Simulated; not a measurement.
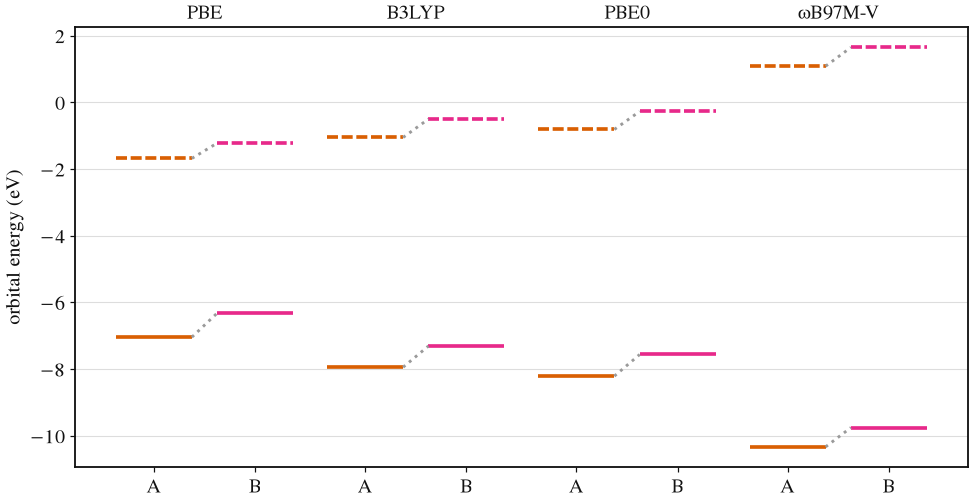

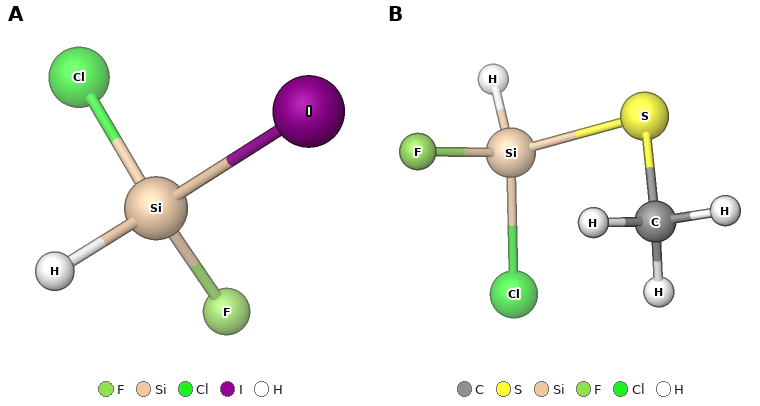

One change: A, SiHIClF (SMILES F[Si@H](Cl)I), becomes B, CH₄ClFSSi (SMILES CS[Si@H](F)Cl). I on Si is replaced by CH₃S (bound through S). HOMO (solid) and LUMO (dashed) computed in def2-TZVPP at PBE0-D4/def2-TZVP geometries, both minima by their frequencies, gas phase. Empty levels above zero depend strongly on the basis.

Q: What does the change do to HOMO and LUMO?

A: PBE: the HOMO rises by 0.72 eV, the LUMO rises by 0.46 eV, and the separation goes from 5.36 to 5.10 eV. B3LYP: the HOMO rises by 0.64 eV, the LUMO rises by 0.55 eV, and the separation goes from 6.89 to 6.81 eV. PBE0: the HOMO rises by 0.65 eV, the LUMO rises by 0.54 eV, and the separation goes from 7.40 to 7.29 eV. ωB97M-V: the HOMO rises by 0.58 eV, the LUMO rises by 0.56 eV, and the separation goes from 11.42 to 11.40 eV.

Q: Do the functionals agree on the effect?

A: They agree on the direction for both levels; the HOMO shift lies between 0.58 and 0.72 eV and the LUMO shift between 0.46 and 0.56 eV, while the separations themselves differ by up to 6.3 eV between functionals.

Note: core potentials past krypton; spin-orbit coupling is left out, and with I it can shift these values; one conformer of each flexible molecule.
